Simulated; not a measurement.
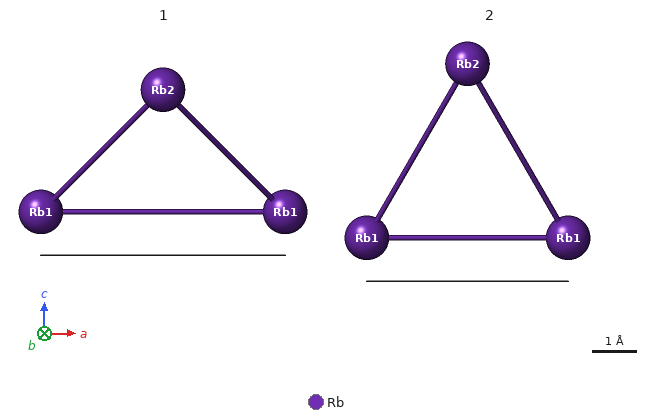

Two geometries of a free-standing layer of Rb (a generated structure, set up in P4/nmm) (coarse preliminary run), drawn at one scale. One is the start of a relaxation, the other its converged end. Style: ball-and-stick. Shown: the cell of the calculation, outlined in the plane, without the vacuum, along the b axis.

These are results of DFT PBE, scalar-relativistic, plane waves, PAW, not measurements. (plane-wave cutoff 420 eV; k-point mesh 4 × 4 × 1; occupations gaussian; smearing width 0.1 eV; no spin polarisation; cell and atoms relaxed; force threshold 0.04 eV/Å; at most 70 steps)

Question: Which of the two is the end point?

Answer: Structure 2 is the relaxed one. The largest moves relative to the cell and the layer's centre, 0.59 Å, are those of Rb1 and Rb2. Rb1 goes along the normal (−c). In the plane the drawn cell goes a 5.612 → 4.624 Å (−17.6 %), b 5.612 → 4.624 Å (−17.6 %). Some distances before and after: Rb1–Rb1 5.612 → 4.624 Å, Rb1–Rb2 4.860 → 5.163 Å. Among the angles between lasting bonds that change: Rb2–Rb1–Rb2 109.5° → 78.6°. Over 6 accepted moves (7 points after the start) the energy falls by 72.8 meV per atom. Largest force component: 0.026 eV/Å at the start, 0.0053 eV/Å at the end. The SCF was repeated once at an unchanged geometry on a basis and grid sized afresh for the cell, which shifted the energy by less than 0.05 meV per atom at most. The program noted that it reset the height of the cell.

Timing: the PBE cell relaxation behind this (2 atoms in its input) took 48 s on one thread of Arm Neoverse V2, with a peak memory of 0.69 GiB. The command was `dft run input.yaml --threads 1 --pin off --max-ram 2048MiB --backend cpu --events-out ev --progress --plain --runs-dir out`. The host was shared, so the time is rough. The program was a development build.
